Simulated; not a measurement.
## Single-point calculation of In$_{2}$SbAs

- system: In$_{2}$SbAs (Pmm2, 4 atoms in the cell)
- method: DFT, PBE, plane waves, PAW, spin-polarised

The structure was made by a generator, so it may or may not be a known phase. Figures and captions count atoms from 1; the log counts them from 0 in places.

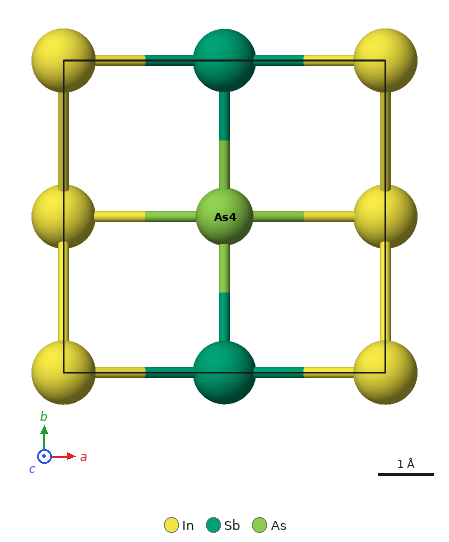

**Figure 1.** The structure as given in the input (ball-and-stick view of the cell of the calculation, along the c axis; atoms are numbered from 1 in the order of the input). An atom can appear more than once, as a periodic image.

## Key numbers

- outcome: converged
- space group (tolerance 0.01 Å): Pmm2 (25)
- electrons treated: 56
- free energy: −22536.0405 eV
- Fermi energy: 9.932 eV
- gap on the k-point mesh: none (metallic)
- net moment of the cell: 0.00 μB
- integrated absolute moment: 0.00 μB
- pressure: −0.02 GPa
- largest force (length of the vector): 0.003 eV/Å
- hardware: 1 thread of Intel Xeon @ 2.50GHz (Skylake/Cascade Lake), 189 GiB of memory available, shared host
- wall time: 5.8 min
- peak memory: 1.2 GiB

## Notes

Settings chosen away from the usual ones: magnetization set to {"spin_polarized": true}. Warnings of the run: some starting moments were not kept.

## Input
```yaml
crystal:
  lattice:
    - [5.8955485992, 0.0, 0.0]
    - [0.0, 5.7168465242, 0.0]
    - [0.0, 0.0, 3.0922161251]
  atoms:
    - { symbol: In, position: [0.0, 0.0, -0.3362619692], spin: 0.2 }
    - { symbol: In, position: [0.0, 0.5, 0.1403488574], spin: 0.2 }
    - { symbol: Sb, position: [0.5, 0.0, 0.4150866466], spin: 0.2 }
    - { symbol: As, position: [0.5, 0.5, 0.2808264651], spin: 0.2 }
basis:
  ecutwfc: 420
kpoints:
  mp_grid: { grid: [8, 8, 14] }
hamiltonian:
  xc: pbe
scf:
  occupations: { method: gaussian, width: 0.1 }
output:
  forces: true
  eigenvalues: true
  stress: true
magnetization:
  spin_polarized: true
```

Run as:
```bash
dft run input.yaml --threads 1 --pin off --max-ram 2560MiB --backend cpu --events-out ev --progress --plain --runs-dir out
```

## The program's output
```
Engine: dft, x86_64-unknown-linux-gnu
Pseudopotentials: kind: paw
Pseudopotential: In, paw, valence charge 13, recommended cutoff 420 eV (normal), In.paw
Pseudopotential: Sb, paw, valence charge 15, recommended cutoff 420 eV (normal), Sb.paw
Pseudopotential: As, paw, valence charge 15, recommended cutoff 420 eV (normal), As.paw
Functional definition: PBE
  parameter kappa = 0.804
  parameter beta = 0.06672455060314922
  exchange = pbe_x(kappa = kappa, mu = beta*pi^2/3)
  correlation = pbe_c(beta = beta)
Crystal: 4 atoms, lattice volume = 104.220 Å³
Basis set: ecut = 420 eV, 2039 PW (Γ), exchange–correlation on 80×80×48 points (8 copies of the dense FFT grid, shifted against one another)
Bands: 35, of which v1, the nominal top of the filled ones, is band 28 counted from 1 (27 counted from 0)
Symmetry: 4 space group operations
Space group: Pmm2 (ITA 25), of the structure as read, at distance tolerance 4.7e-5 Å
Magnetic group: BNS 25.57 (UNI 155), of the structure as read, at distance tolerance 4.7e-5 Å
k-points: 200 of 896 (time reversal used)
Non-local potential: In, projectors of the file, l = 0: 2, l = 1: 2, l = 2: 2, l = 3: 2
Non-local potential: Sb, projectors of the file, l = 0: 2, l = 1: 2, l = 2: 2, l = 3: 2
Non-local potential: As, projectors of the file, l = 0: 2, l = 1: 2, l = 2: 3, l = 3: 1
PAW form: soft (Blöchl's): semilocal exchange-correlation on the pseudo side does not see the compensation charge
PAW one-centre angular grid: In, 590 points (default); XC on 64 Gauss nodes
PAW one-centre angular grid: Sb, 590 points (default); XC on 64 Gauss nodes
PAW one-centre angular grid: As, 590 points (default); XC on 64 Gauss nodes
Initial density: superposition of atomic densities (chi_scale 0.1, normalization cell)
Starting moments: Σ|m| = 0.8 μB on 4 of 4 sites
Initial wavefunctions: pseudopotential atomic-orbital guess
Functional: x = pbe(κ = 0.804, μ = 0.2195149727645171), c = pbe(β = 0.06672455060314922)
iter 1 solved again at ethr=8.39e-4 eV; its pass at ethr=3.10e-3 eV (dr2=4.70e-1 eV) is discarded
SCF iter   1: F=—  HF=-22536.103360 eV  |F-HF|=—  |Δ(HF+E_count)|=         —  Δρ=1.58e-2 (↑1.58e-2 ↓1.24e-2)  dr2=4.74e-1  dr2_m=1.27e-1  M=0.046 μB ∫|m|=0.047 μB  β_m=0.30  ethr=8.39e-4  ⟨swp⟩=1.0  Hψ=77413  notcnv=0
preconditioner: auto → Kerker (q_TF=auto, 2.460 Å⁻¹)  [metal: Δε(μ)=0.008 eV  Ē_g=13.344 eV  σ=0.100 eV  W_gap=0.04  n_scr=30 (ndim 8)  ℏωp=21.8 eV  f_vac=0.000  D(μ)=1.38/eV (n_scr^D=8)]
spin=Collinear: Kerker preconditioning applied to the charge; magnetization (m = ρ↑ − ρ↓) channel mixes plain (no charge-response kernel on spin).
SCF iter   2: F=—  HF=-22536.063631 eV  |F-HF|=—  |Δ(HF+E_count)|=   3.97e-2  Δρ=1.13e-2 (↑1.13e-2 ↓9.46e-3)  dr2=2.59e-1  dr2_m=6.30e-2  M=0.033 μB ∫|m|=0.033 μB  β_m=0.30  ethr=8.39e-4  ⟨swp⟩=1.3  Hψ=14150  notcnv=0
SCF iter   3: F=—  HF=-22536.039859 eV  |F-HF|=—  |Δ(HF+E_count)|=   2.38e-2  Δρ=7.04e-3 (↑5.33e-3 ↓7.04e-3)  dr2=1.43e-2  dr2_m=3.13e-2  M=0.025 μB ∫|m|=0.025 μB  β_m=0.30  ethr=4.63e-4  ⟨swp⟩=2.2  Hψ=24338  notcnv=0  defer=6
SCF iter   4: F=—  HF=-22536.037185 eV  |F-HF|=—  |Δ(HF+E_count)|=   2.67e-3  Δρ=4.12e-3 (↑4.12e-3 ↓4.10e-3)  dr2=2.00e-3  dr2_m=1.56e-2  M=0.018 μB ∫|m|=0.018 μB  β_m=0.30  ethr=2.56e-5  ⟨swp⟩=2.0  Hψ=25893  notcnv=0  defer=24
SCF iter   5: F=—  HF=-22536.038820 eV  |F-HF|=—  |Δ(HF+E_count)|=   1.63e-3  Δρ=2.99e-3 (↑2.99e-3 ↓2.77e-3)  dr2=5.26e-4  dr2_m=7.75e-3  M=0.014 μB ∫|m|=0.014 μB  β_m=0.30  ethr=3.57e-6  ⟨swp⟩=1.8  Hψ=14544  notcnv=0  defer=24
SCF iter   6: F=—  HF=-22536.039767 eV  |F-HF|=—  |Δ(HF+E_count)|=   9.46e-4  Δρ=2.08e-3 (↑2.08e-3 ↓1.94e-3)  dr2=5.65e-5  dr2_m=3.86e-3  M=0.010 μB ∫|m|=0.010 μB  β_m=0.30  ethr=9.40e-7  ⟨swp⟩=2.0  Hψ=24832  notcnv=0  defer=24
SCF iter   7: F=—  HF=-22536.040064 eV  |F-HF|=—  |Δ(HF+E_count)|=   2.98e-4  Δρ=1.43e-3 (↑1.43e-3 ↓1.41e-3)  dr2=2.01e-5  dr2_m=1.92e-3  M=0.007 μB ∫|m|=0.008 μB  β_m=0.30  ethr=1.01e-7  ⟨swp⟩=2.0  Hψ=24732  notcnv=0  defer=24
Mixer restart at iter 7: flushing history
spin-set hold released at iteration 7 (site moments contracting): the magnetisation degrees of freedom join the quasi-Newton model from the next iteration; the mixer history was flushed
SCF iter   8: F=—  HF=-22536.040252 eV  |F-HF|=—  |Δ(HF+E_count)|=   1.88e-4  Δρ=1.01e-3 (↑1.01e-3 ↓9.98e-4)  dr2=1.43e-5  dr2_m=9.56e-4  M=0.006 μB ∫|m|=0.006 μB  β_m=0.65  ethr=3.59e-8  ⟨swp⟩=2.0  Hψ=15253  notcnv=0  defer=24
SCF iter   9: F=—  HF=-22536.040454 eV  |F-HF|=—  |Δ(HF+E_count)|=   2.02e-4  Δρ=2.24e-5 (↑2.24e-5 ↓2.18e-5)  dr2=1.67e-6  dr2_m=2.72e-7  M=0.000 μB ∫|m|=0.001 μB  β_m=0.61  ethr=2.55e-8  ⟨swp⟩=2.1  Hψ=24697  notcnv=0  defer=24
SCF iter  10: F=—  HF=-22536.040453 eV  |F-HF|=—  |Δ(HF+E_count)|=   5.58e-7  Δρ=1.38e-5 (↑1.33e-5 ↓1.38e-5)  dr2=8.52e-7  dr2_m=9.02e-8  M=0.000 μB ∫|m|=0.000 μB  β_m=0.73  ethr=2.97e-9  ⟨swp⟩=2.0  Hψ=24727  notcnv=0  defer=24
SCF iter  11: F=—  HF=-22536.040454 eV  |F-HF|=—  |Δ(HF+E_count)|=   2.16e-7  Δρ=7.38e-6 (↑7.32e-6 ↓7.38e-6)  dr2=3.26e-7  dr2_m=1.77e-8  M=0.000 μB ∫|m|=0.000 μB  β_m=0.86  ethr=1.52e-9  ⟨swp⟩=2.0  Hψ=19611  notcnv=0  defer=24
SCF iter  12: F=—  HF=-22536.040454 eV  |F-HF|=—  |Δ(HF+E_count)|=   7.23e-8  Δρ=1.95e-6 (↑1.95e-6 ↓1.95e-6)  dr2=3.31e-8  dr2_m=4.59e-10  M=0.000 μB ∫|m|=0.000 μB  β_m=0.93  ethr=1.79e-10  ⟨swp⟩=4.8  Hψ=54220  notcnv=0
SCF iter  13: F=-22536.040454 eV  HF=-22536.040454 eV  |F-HF|=2.11e-10  |Δ(HF+E_count)|=   3.95e-9  Δρ=3.07e-7 (↑3.07e-7 ↓2.79e-7)  dr2=7.87e-10  dr2_m=1.24e-11  M=-0.000 μB ∫|m|=0.000 μB  ethr=5.92e-11  ⟨swp⟩=3.0  Hψ=36063  notcnv=0
SCF 1 converged in 13 iterations: F = -22536.040454 eV  dr2 = 7.87e-10
  greatest PAW one-centre occupation: 0.999 electrons in one spin orbital (limit 2), on the As atom at site 3 (counted from 0), in its partial waves of l = 2
```

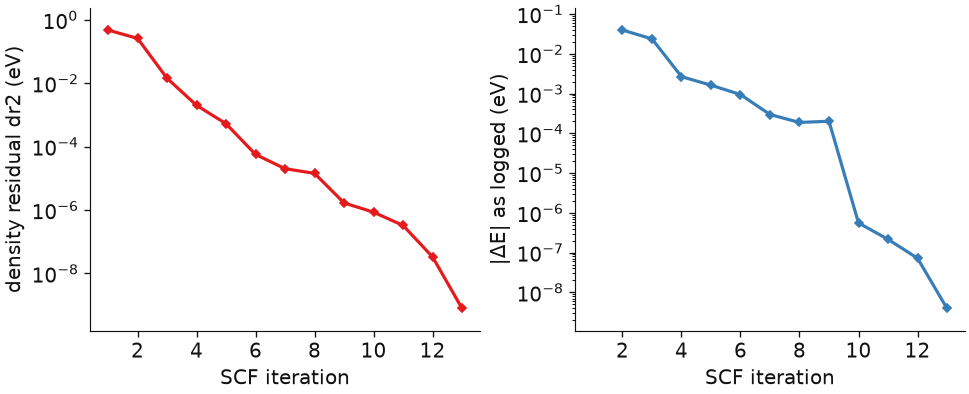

**Figure 2.** Convergence of the self-consistent field: density residual dr2 and size of the energy change against the SCF iteration. The residual falls at every step.

```
WARN: the starting moments were not kept: the SCF closed with an absolute magnetisation of 7.2e-6 μB, where they sum to 0.8 μB in size (4 sites). That is at most 0.1 of that sum. Measured as dr2_m measures the in/out step, that magnetisation stands 3.0e-12 eV from none, at or under the dr2_threshold of 1.0e-7 eV: it is no larger than a step whose dr2_m would equal this threshold. The system may hold no moment; this SCF shows only that its start led to no more than that. To try another start: raise the starting moments (crystal.atoms[].spin, magnetization.per_species, magnetization.initial_magnetization, or on a non-collinear deck that types none of these the spinor_matrix: blocks that start its atoms; where the total moment is fixed, keep their sum and leave initial_magnetization as it is; typed ones take the place of any that the run laid by itself, positive ones on a crystal's lanthanoids without a Hubbard term where scf.initial_density.shell_occupations: [] is typed) or, if the notice of its spin-set hold's release reads "site moments contracting" or "site moments show no strong build", lengthen the hold (scf.mixing.spin_hold: { on: { confirm: 4 } }). Each may lead to a state that holds a moment. A second SCF, from the converged charge density, with the starting moments and any scf.initial_density.shell_occupations laid on it anew, would have followed, and was not run: the deck does not ask for one (magnetization.retry_lost_moments is false, the default). To let it run, set magnetization.retry_lost_moments: true and run the deck again, where that key's refused combinations let it; where memory then withholds it, that run's warning says so.
SCF converged after 13 iterations
Magnetization: -0.0000 μB (28.0000 up, 28.0000 down)
Absolute magnetization: 0.0000 μB (∫|ρ↑−ρ↓|, with the PAW one-centre terms)
Spin contamination: 0.0000 ħ² per cell (⟨S²⟩ above its minimum at these occupations)
Per-site moments (μB) at R_I (Å): [(-1.1081629866272866e-7, 1.2566401820975457), (1.2194586539122658e-7, 1.2290884149748602), (1.833949178517556e-8, 1.1914712876590705), (-2.3709817931216184e-6, 1.1914712876590705)]
Free energy (F): -22536.040454 eV
Harris-Foulkes:  -22536.040454 eV  (|F-HF|=2.11e-10)
Internal energy: -22536.033735 eV  (E = F + TS)
E sigma→0 (E₀):  -22536.037094 eV
Entropy (-TS):   -0.006719 eV (-1.680 meV/atom)
Fermi energy:    9.932133 eV
--- Per-component energies (eV) ---
  E_band       = -454.093571
  E_kinetic    = 791.573402
  E_local      = -5457.461721  (includes V_loc(G=0)·N_el)
  E_nonlocal   = 423.891682
  E_hartree    = 2512.042305
  E_xc         = -648.463455
  E_vxc        = -374.047946  (∫ρ·V_xc dr)
  E_paw        = -14715.940690  (= ΣΔE_a)
  E_vpaw       = -862.133618  (= ΣTr[D̂ρ^β])
  E_aug_tail   = 0.000058  (compensation charges beyond the density's cutoff)
  E_ewald      = -5441.675315
  E_smearing   = -0.006719  (= −TS)
  E_closure    = 0.000000  (closes the sum)
  Σ components = -22536.040454   (vs F -22536.040454, Δ=0.00e0)
--- Forces (eV/Å), atoms counted from 1 ---
  atom   1  In     0.00000000     0.00000000    -0.00050475
  atom   2  In     0.00000000     0.00000000     0.00174795
  atom   3  Sb     0.00000000     0.00000000     0.00133368
  atom   4  As     0.00000000     0.00000000    -0.00257413
  max |Σ_I F_I| component: 2.75e-6 eV/Å
--- Stress (GPa, compression-positive) ---
       -0.018833       0.000000       0.000000
        0.000000      -0.010205       0.000000
        0.000000       0.000000      -0.021209
  P = ⅓ Tr σ = -0.0167 GPa (-0.167 kbar)
--- Band table (eV; the first three rows and the last of 400) ---
  k-point 0 ↑: bands = ["-25.6464", "-25.6317", "-25.5932", "-25.5896", "-25.5845", "-19.1593", "-19.0438", "-19.0404", "-19.0316", "-19.0182", "-4.9107", "-4.7979", "-4.7192", "-4.6305", "-4.5774", "-4.4462", "-4.4353", "-4.3971", "-4.3448", "-4.2629", "-2.2386", "0.8994", "2.9741", "4.8561", "5.2095", "7.3700", "8.0083", "8.4583", "13.0690", "13.4077", "15.0674", "15.0888", "15.6202", "17.2403", "18.8631"]
  k-point 1 ↑: bands = ["-25.6454", "-25.6320", "-25.5935", "-25.5896", "-25.5843", "-19.1512", "-19.0463", "-19.0400", "-19.0313", "-19.0208", "-4.8834", "-4.7802", "-4.7047", "-4.6265", "-4.5850", "-4.4579", "-4.4363", "-4.3983", "-4.3565", "-4.2803", "-2.1693", "0.9658", "3.0508", "4.9286", "5.2914", "7.4374", "8.0794", "8.5560", "12.2271", "13.4758", "14.6227", "15.0917", "15.6541", "16.9325", "18.8844"]
  k-point 2 ↑: bands = ["-25.6426", "-25.6329", "-25.5944", "-25.5895", "-25.5837", "-19.1285", "-19.0535", "-19.0387", "-19.0306", "-19.0281", "-4.8072", "-4.7413", "-4.6525", "-4.6150", "-4.6058", "-4.4907", "-4.4396", "-4.4019", "-4.3890", "-4.3291", "-1.9637", "1.1632", "3.2826", "5.1412", "5.5331", "7.6407", "8.2859", "8.8444", "10.6747", "13.2679", "13.6801", "15.1192", "15.4870", "15.6853", "18.6738"]
  k-point 199 ↓: bands = ["-25.6384", "-25.6276", "-25.5999", "-25.5890", "-25.5785", "-19.0951", "-19.0706", "-19.0407", "-19.0266", "-18.9855", "-4.8433", "-4.8251", "-4.7010", "-4.6241", "-4.4755", "-4.4430", "-4.4276", "-4.3738", "-4.2502", "-4.2069", "0.3968", "1.9623", "5.6988", "6.3018", "6.3313", "6.3598", "7.4650", "7.7819", "11.1717", "11.6999", "12.3131", "12.9479", "14.3950", "14.7726", "15.9158"]
```

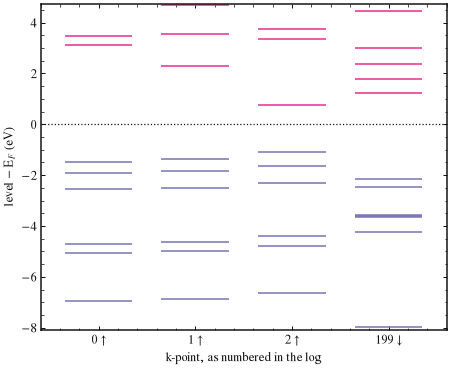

**Figure 3.** Kohn–Sham levels near the Fermi level (dotted) at the few k-points that the log prints; levels within 0.02 eV of each other stand side by side. The system is metallic on the full mesh.
